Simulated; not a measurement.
# Rh(100) + 3 layers Ir(100) / 4.0 Å vacuum / Rh(100): current against voltage, part 2 of 2

How does Rh(100) + 3 layers Ir(100) / 4.0 Å vacuum / Rh(100) conduct as the bias rises, and where does the voltage fall?

unnamed code; plane-wave DFT, PBE, PAW files; density and current solved under bias between two reservoirs (Landauer), atoms on ideal sites; PAW set soft_1 (the session's first sound run).

So far. Step 2 (Current against voltage): The biased cycles converged, and the potential of a lead differs from one period to the next by at most 58 meV, more than the few hundredths of an eV wanted.

**4. The same junction, with changed settings: output.current_voltage.temperature = 400.0**

A repeat with a changed input, to see how far the result depends on it.

This step: plane-wave DFT, PBE, PAW files; density and current solved under bias between two reservoirs (Landauer), atoms on ideal sites; changed: output.current_voltage.temperature = 400.0; PAW set soft_1.

File input.yaml:

```yaml
crystal:
  lattice:
    - [2.6891977995, 0.0, 0.0]
    - [0.0, 2.6891977995, 0.0]
    - [0.0, 0.0, 69.4792784259]
  atoms:
    - { symbol: Rh, position: [0.0, 0.0, 0.1007494631] }
    - { symbol: Rh, position: [0.5, 0.5, 0.1281180548] }
    - { symbol: Rh, position: [0.0, 0.0, 0.1554866464] }
    - { symbol: Rh, position: [0.5, 0.5, 0.1828552381] }
    - { symbol: Rh, position: [0.0, 0.0, 0.2102238298] }
    - { symbol: Rh, position: [0.5, 0.5, 0.2375924214] }
    - { symbol: Rh, position: [0.0, 0.0, 0.2649610131] }
    - { symbol: Rh, position: [0.5, 0.5, 0.2923296047] }
    - { symbol: Rh, position: [0.0, 0.0, 0.3196981964] }
    - { symbol: Rh, position: [0.5, 0.5, 0.3470667881] }
    - { symbol: Rh, position: [0.0, 0.0, 0.3744353797] }
    - { symbol: Rh, position: [0.5, 0.5, 0.4018039714] }
    - { symbol: Rh, position: [0.0, 0.0, 0.429172563] }
    - { symbol: Ir, position: [0.5, 0.5, 0.4569367501] }
    - { symbol: Ir, position: [0.0, 0.0, 0.4850965327] }
    - { symbol: Ir, position: [0.5, 0.5, 0.5132563152] }
    - { symbol: Rh, position: [0.5, 0.5, 0.570827437] }
    - { symbol: Rh, position: [0.0, 0.0, 0.5981960286] }
    - { symbol: Rh, position: [0.5, 0.5, 0.6255646203] }
    - { symbol: Rh, position: [0.0, 0.0, 0.6529332119] }
    - { symbol: Rh, position: [0.5, 0.5, 0.6803018036] }
    - { symbol: Rh, position: [0.0, 0.0, 0.7076703953] }
    - { symbol: Rh, position: [0.5, 0.5, 0.7350389869] }
    - { symbol: Rh, position: [0.0, 0.0, 0.7624075786] }
    - { symbol: Rh, position: [0.5, 0.5, 0.7897761702] }
    - { symbol: Rh, position: [0.0, 0.0, 0.8171447619] }
    - { symbol: Rh, position: [0.5, 0.5, 0.8445133536] }
    - { symbol: Rh, position: [0.0, 0.0, 0.8718819452] }
    - { symbol: Rh, position: [0.5, 0.5, 0.8992505369] }
kpoints:
  mp_grid: { grid: [7, 7, 1] }
hamiltonian:
  xc: pbe
  pseudopotentials: { kind: paw, paw: { folder: soft_1 } }
scf:
  occupations: { method: fermi_dirac, width: 0.1 }
  max_iter: 80
output:
  current_voltage:
    leads: [[5, 7], [21, 23]]
    bias: [0.5, -0.5, 1.0, -1.0]
    kmesh: [16, 16]
    de: 0.036
    electrode_ends: [15, 16]
    temperature: 400.0
  write_potential: true
  write_density: true
  volumetric_format: npy
```

Run with:

```console
$ dft run input.yaml --threads 4 --pin off --max-ram 15360MiB --backend cpu --events-out ev --progress --plain --runs-dir out
```

Numbers of over 12 decimals in the logs are rounded to 6 here.

Output:

```text
[...]
Crystal: 29 atoms, lattice volume = 502.459 Å³
Basis set: ecut = 420 eV, 9965 PW (Γ)
Bands: 296, of which v1, the nominal top of the filled ones, is band 247 counted from 1 (246 counted from 0)
Symmetry: 8 space group operations
[...]
k-points: 10 of 49
[...]
SCF iter   1: F=—  HF=-202296.890233 eV  |F-HF|=—  |Δ(HF+E_count)|=         —  Δρ=1.01e-1  dr2=3.81e2  ethr=3.10e-3  ⟨swp⟩=6.0  Hψ=10244  notcnv=0  defer=63
[...]
SCF iter  11: F=-202283.584025 eV  HF=-202283.584025 eV  |F-HF|=1.85e-8  |Δ(HF+E_count)|=   3.14e-8  Δρ=2.03e-6  dr2=5.48e-8  ethr=2.03e-11  ⟨swp⟩=11.3  Hψ=11959  notcnv=0
SCF 1 converged in 11 iterations: F = -202283.584025 eV  dr2 = 5.48e-8
[...]
bias +0 V, iteration  1: dr2 4.62e-2 eV, mean Fermi level 17.0682 eV
bias +0 V, iteration  2: dr2 5.37e-3 eV, mean Fermi level 17.0705 eV
bias +0 V, iteration  3: dr2 2.38e-4 eV, mean Fermi level 17.0686 eV
bias +0 V, iteration  4: dr2 1.11e-5 eV, mean Fermi level 17.0703 eV
bias +0 V, iteration  5: dr2 2.82e-6 eV, mean Fermi level 17.0712 eV
bias +0 V, iteration  6: dr2 3.62e-7 eV, mean Fermi level 17.0714 eV
bias +0 V, iteration  7: dr2 9.19e-8 eV, mean Fermi level 17.0715 eV
bias +0.5 V, iteration  1: dr2 1.53e3 eV, mean Fermi level 17.0457 eV
bias +0.5 V, iteration  2: dr2 7.90e1 eV, mean Fermi level 17.0713 eV
bias +0.5 V, iteration  3: dr2 1.44e1 eV, mean Fermi level 17.0585 eV
bias +0.5 V, iteration  4: dr2 8.12e-1 eV, mean Fermi level 17.0621 eV
bias +0.5 V, iteration  5: dr2 2.47e-2 eV, mean Fermi level 17.0624 eV
bias +0.5 V, iteration  6: dr2 5.62e-4 eV, mean Fermi level 17.0629 eV
bias +0.5 V, iteration  7: dr2 7.92e-4 eV, mean Fermi level 17.0621 eV
bias +0.5 V, iteration  8: dr2 1.56e-5 eV, mean Fermi level 17.0625 eV
bias +0.5 V, iteration  9: dr2 7.63e-6 eV, mean Fermi level 17.0625 eV
bias +0.5 V, iteration 10: dr2 3.95e-7 eV, mean Fermi level 17.0624 eV
bias +0.5 V, iteration 11: dr2 3.82e-8 eV, mean Fermi level 17.0624 eV
bias -0.5 V, iteration  1: dr2 5.39e0 eV, mean Fermi level 17.0931 eV
bias -0.5 V, iteration  2: dr2 8.06e-1 eV, mean Fermi level 17.0935 eV
bias -0.5 V, iteration  3: dr2 9.65e-3 eV, mean Fermi level 17.0930 eV
bias -0.5 V, iteration  4: dr2 4.30e-4 eV, mean Fermi level 17.0932 eV
bias -0.5 V, iteration  5: dr2 2.74e-4 eV, mean Fermi level 17.0925 eV
bias -0.5 V, iteration  6: dr2 4.60e-5 eV, mean Fermi level 17.0926 eV
bias -0.5 V, iteration  7: dr2 2.68e-6 eV, mean Fermi level 17.0927 eV
bias -0.5 V, iteration  8: dr2 2.84e-6 eV, mean Fermi level 17.0926 eV
bias -0.5 V, iteration  9: dr2 7.14e-8 eV, mean Fermi level 17.0926 eV
bias +1 V, iteration  1: dr2 2.53e1 eV, mean Fermi level 17.0505 eV
bias +1 V, iteration  2: dr2 2.50e0 eV, mean Fermi level 17.0582 eV
bias +1 V, iteration  3: dr2 2.02e-1 eV, mean Fermi level 17.0577 eV
bias +1 V, iteration  4: dr2 1.64e-2 eV, mean Fermi level 17.0582 eV
bias +1 V, iteration  5: dr2 2.57e-3 eV, mean Fermi level 17.0561 eV
bias +1 V, iteration  6: dr2 3.08e-4 eV, mean Fermi level 17.0561 eV
bias +1 V, iteration  7: dr2 1.01e-4 eV, mean Fermi level 17.0562 eV
bias +1 V, iteration  8: dr2 1.47e-5 eV, mean Fermi level 17.0562 eV
bias +1 V, iteration  9: dr2 1.21e-6 eV, mean Fermi level 17.0562 eV
bias +1 V, iteration 10: dr2 1.30e-7 eV, mean Fermi level 17.0562 eV
bias +1 V, iteration 11: dr2 3.67e-8 eV, mean Fermi level 17.0562 eV
bias -1 V, iteration  1: dr2 2.89e1 eV, mean Fermi level 17.1154 eV
bias -1 V, iteration  2: dr2 4.02e0 eV, mean Fermi level 17.1191 eV
bias -1 V, iteration  3: dr2 3.44e-1 eV, mean Fermi level 17.1191 eV
bias -1 V, iteration  4: dr2 2.02e-2 eV, mean Fermi level 17.1202 eV
bias -1 V, iteration  5: dr2 3.50e-3 eV, mean Fermi level 17.1183 eV
bias -1 V, iteration  6: dr2 1.69e-3 eV, mean Fermi level 17.1171 eV
bias -1 V, iteration  7: dr2 5.74e-4 eV, mean Fermi level 17.1178 eV
bias -1 V, iteration  8: dr2 8.31e-5 eV, mean Fermi level 17.1178 eV
bias -1 V, iteration  9: dr2 9.24e-6 eV, mean Fermi level 17.1179 eV
bias -1 V, iteration 10: dr2 1.13e-6 eV, mean Fermi level 17.1179 eV
bias -1 V, iteration 11: dr2 2.71e-7 eV, mean Fermi level 17.1179 eV
bias -1 V, iteration 12: dr2 3.40e-8 eV, mean Fermi level 17.1179 eV
transmission: 243 of 2430 steps passed
transmission: 486 of 2430 steps passed
[...]
transmission: 2430 of 2430 steps passed
[...]
SCF converged after 11 iterations
Free energy (F): -202283.584025 eV
[...]
Internal energy: -202282.409282 eV  (E = F + TS)
E sigma→0 (E₀):  -202282.996653 eV
Entropy (-TS):   -1.174743 eV (-40.508 meV/atom)
Fermi energy:    17.067067 eV
[...]
--- Band table (eV; the first three rows and the last of 10) ---
  k-point 0: bands = [... 243 lower, 16.7444, 16.7444, 16.7587, 16.7587, 16.8237, 16.8428, 16.9205, 17.0090, ... 45 higher]
  k-point 1: bands = [... 243 lower, 16.3712, 16.4119, 16.4296, 16.4840, 16.5103, 16.5462, 16.6724, 16.6812, ... 45 higher]
  k-point 2: bands = [... 243 lower, 16.5675, 16.5929, 16.6189, 16.6351, 16.6402, 16.6964, 16.7189, 16.7453, ... 45 higher]
  k-point 9: bands = [... 243 lower, 17.7342, 17.7359, 17.7364, 17.7398, 17.7406, 17.7426, 17.7589, 17.7614, ... 45 higher]
--- Current–voltage curve ---
[...]
electrodes : end at 35.66 and 39.66 Å
  density    : 307 bands, filled at a thermal energy of 1.000e-1 eV; current at 400 K
[...]
-0.5    -1.6025e-5          -1.5736e-5           -1.6061e-5       2.0590e-7     -0.413          -6.10e-3           38.2   9
[...]
-1    -2.5185e-5          -2.5194e-5           -2.5158e-5       1.0842e-7     -0.840          -1.18e-2           58.1   12
  At 0 V the conductance is 3.9027e-5 S, 5.3966e14 S/m².
```

The job ended after 37 min (4 threads of Intel Xeon Platinum 8259CL at 2.50GHz (Skylake/Cascade Lake), shared host; peak memory 3.8 GiB).

This step gave:

```yaml
conductance_at_0_v_per_cell: 0.5037 G₀
current_at_minus_0p5_v: -1.60e-5 A
i_v_at_the_lowest_positive_bias_per_cell: 0.4054 G₀
```

Cell area 7.232 Å². The current through one cell, I by bias:

| bias (V) | current through one cell, I (μA) |
| --- | --- |
| -1.000 | -25.2 |
| -0.500 | -16.0 |
| 0.000 | 0 |
| 0.500 | 15.7 |
| 1.000 | 25.8 |

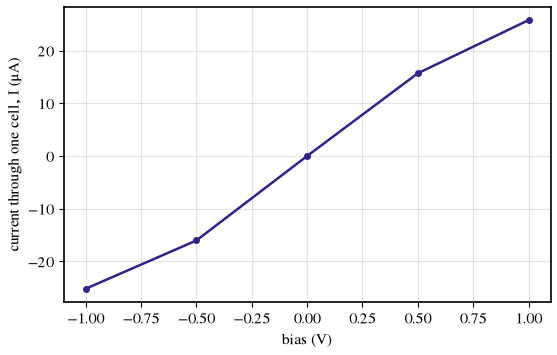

Current through one cell, I, plotted against bias.

Curves for up to five of the biases; the window between the two Fermi levels is ±V/2. The transmission per spin, zone mean by energy, zero at the mean Fermi level; read off at these points:

```csv
energy (eV),0 V,0.5 V,-0.5 V,1 V,-1 V
-0.80,-,-,-,0.334,0.272
-0.72,-,-,-,0.361,0.302
-0.70,-,-,-,0.352,0.274
-0.60,-,0.357,0.316,0.332,0.295
-0.50,-,0.343,0.314,0.369,0.300
-0.40,-,0.370,0.317,0.371,0.306
-0.30,0.478,0.407,0.366,0.361,0.333
-0.25,0.495,0.420,0.437,0.372,0.340
-0.22,0.505,0.405,0.393,0.393,0.348
-0.20,0.503,0.401,0.394,0.403,0.347
-0.18,0.498,0.399,0.402,0.412,0.344
-0.14,0.507,0.423,0.414,0.357,0.317
-0.10,0.487,0.405,0.422,0.370,0.327
-0.04,0.516,0.404,0.404,0.367,0.337
0.00,0.503,0.422,0.435,0.339,0.344
0.04,0.511,0.427,0.454,0.311,0.364
0.07,0.515,0.414,0.442,0.321,0.358
0.10,0.506,0.416,0.430,0.321,0.339
0.20,0.482,0.377,0.408,0.287,0.314
0.25,0.494,0.377,0.388,0.300,0.321
0.30,0.461,0.366,0.422,0.280,0.324
0.40,-,0.314,0.336,0.273,0.304
0.50,-,0.324,0.324,0.306,0.291
0.60,-,0.292,0.280,0.310,0.281
0.70,-,-,-,0.323,0.286
0.80,-,-,-,0.298,0.277
```

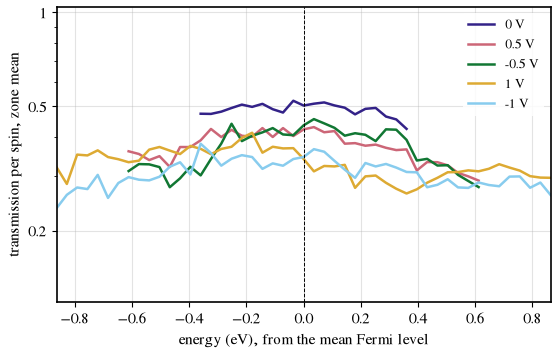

Transmission per spin, zone mean against energy.

Open channels of the leads at 0 V, zone mean against energy, zero at the Fermi level:

```csv
energy (eV),channels left,channels right
-0.360,1.97,1.94
-0.324,1.91,1.94
-0.288,1.91,1.89
-0.252,1.94,1.89
-0.216,1.89,1.98
-0.180,2.08,2.05
-0.144,2.11,2.11
-0.108,2.22,2.23
-0.072,2.23,2.30
-0.036,2.28,2.30
0.000,2.33,2.33
0.036,2.27,2.27
0.072,2.25,2.23
0.108,2.28,2.28
0.144,2.28,2.28
0.180,2.17,2.20
0.216,2.33,2.36
0.252,2.42,2.42
0.288,2.42,2.42
0.324,2.41,2.44
0.360,2.34,2.27
```

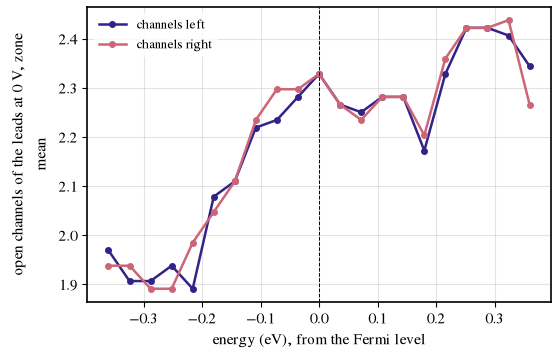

Open channels of the leads at 0 V, zone mean against energy.

Hartree potential energy less that at 0 V, planar mean against z:

| z (Å) | 0.5 V (eV) | -0.5 V (eV) | 1 V (eV) | -1 V (eV) |
| --- | --- | --- | --- | --- |
| 5 | 0.218 | -0.202 | 0.439 | -0.401 |
| 10 | 0.239 | -0.227 | 0.482 | -0.450 |
| 15 | 0.226 | -0.213 | 0.459 | -0.429 |
| 20 | 0.210 | -0.201 | 0.427 | -0.408 |
| 25 | 0.190 | -0.184 | 0.392 | -0.375 |
| 30 | 0.170 | -0.186 | 0.347 | -0.372 |
| 35 | 0.119 | -0.171 | 0.215 | -0.356 |
| 40 | -0.219 | 0.197 | -0.447 | 0.385 |
| 45 | -0.221 | 0.211 | -0.448 | 0.422 |
| 50 | -0.221 | 0.228 | -0.449 | 0.468 |
| 55 | -0.247 | 0.259 | -0.496 | 0.525 |
| 60 | -0.257 | 0.269 | -0.513 | 0.543 |
| 65 | -0.213 | 0.227 | -0.423 | 0.460 |

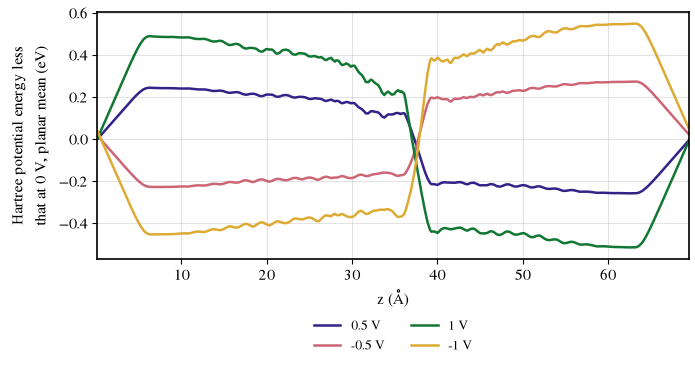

Hartree potential energy less that at 0 V, planar mean against z.

With the changed settings the conductance at 0 V moves by -0.12 % from the earlier run's 5.4e14 S/m².

**5. What came out**

| Property | Result |
| --- | --- |
| conductance at 0 V | 5.4e14 S/m² |
| current density at -1 V | -3.49e14 A/m² |
| current density at -0.5 V | -2.22e14 A/m² |
| current density at 0.5 V | 2.17e14 A/m² |
| current density at 1 V | 3.56e14 A/m² |
| voltage drop at 1 V | 0.862 V |

The junction passes 3.6e14 A/m² at 1 V and has a conductance of 5.4e14 S/m² at 0 V. With 0.50 G0 per surface cell the junction passes 22 % of the leads' 2.3 channels, far from deep tunnelling. 86.2 % of the bias falls between the cuts in the two leads at 1 V, the rest at the reservoirs. From 0.5 to 1 V in size, I/V changes by a factor of 0.82 on the positive branch (sublinear) and 0.78 on the negative one (sublinear). At ±1 V the two directions differ by 2.3 % (2.8 % on the half mesh), too little to show a rectification. The leads' potential fails to repeat by up to 58 meV, more than the few hundredths of an eV wanted. On every other k-point the current differs by up to 4.9 % (at 1 V), a sign, though no proof, that the mesh serves. Spin-orbit coupling is left out, which matters for Ir. Ir(100) is compressed by 0.95 % in plane to fit Rh(100), at its own atomic volume.

[Logs are printed without paths, hosts, clocks, repeated set-up lines and the standing remarks that a program may print on its own settings, such as how far it seeks lower states.]

[Hosts, paths, dates, database ids (printed as entryN), source tags and the programs' standing remarks are cut or masked in the printed files.]
